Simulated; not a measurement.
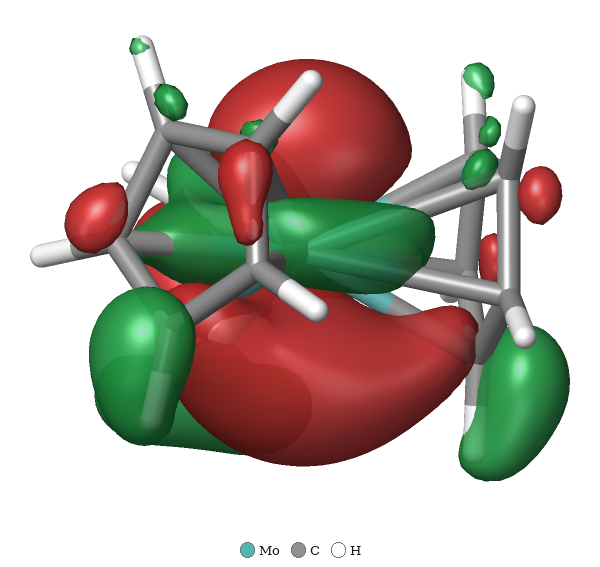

C12H14Mo (MoCp2(C2H4)) (triplet). The HOMO−1 (α) at ±0.06 Å⁻³ᐟ² (green and red are the two phases), seen from one side.

Geometry: PBE-D4/def2-SVP; core potentials replace the inner electrons of Mo.

Computed with UKS PBE0-D4/def2-TZVP.

```xyz
27

Mo    0.2021   -0.0107   -0.0231
C    -1.7280    0.7796    1.6293
C    -0.3939    1.2434    1.9259
C     0.4029    0.1024    2.2634
C    -0.3969   -1.0636    2.0400
C    -1.7291   -0.6271    1.6965
H    -2.5747    1.4153    1.3398
H    -0.0744    2.2908    1.9980
H     1.4356    0.1195    2.6327
H    -0.0806   -2.0999    2.2144
H    -2.5775   -1.2864    1.4715
C     0.4354   -0.1484   -2.3282
C    -0.3072    1.0494   -2.0831
C    -1.6244    0.6667   -1.6427
C    -1.6731   -0.7435   -1.5670
C    -0.3846   -1.2590   -1.9544
H     1.4610   -0.2046   -2.7132
H     0.0429    2.0722   -2.2692
H    -2.4343    1.3572   -1.3760
H    -2.5272   -1.3438   -1.2298
H    -0.1031   -2.3171   -2.0245
C     2.2178    0.7322   -0.0404
C     2.2239   -0.7319    0.0359
H     2.5507    1.2133   -0.9789
H     2.5313    1.3112    0.8484
H     2.5407   -1.2117    0.9808
H     2.5646   -1.3057   -0.8461
```

Q: What is the character of this orbital?

A: Its weight (Hirshfeld) is mainly on Mo1 (about 70 %). Its energy is −5.92 eV.

Timing: the PBE0-D4/def2-TZVP single point behind this (27 atoms in its input) needed 3.9 s on one NVIDIA H100 GPU, with 2 threads of AMD EPYC 7R13. Command: `dft run in.yaml --threads 2 --pin off --events-out ev --progress --plain --max-ram 22528MiB --backend cuda --devices 0, --max-vram 18GiB`. The host and GPU were shared, so the time is rough. The program was a development build.
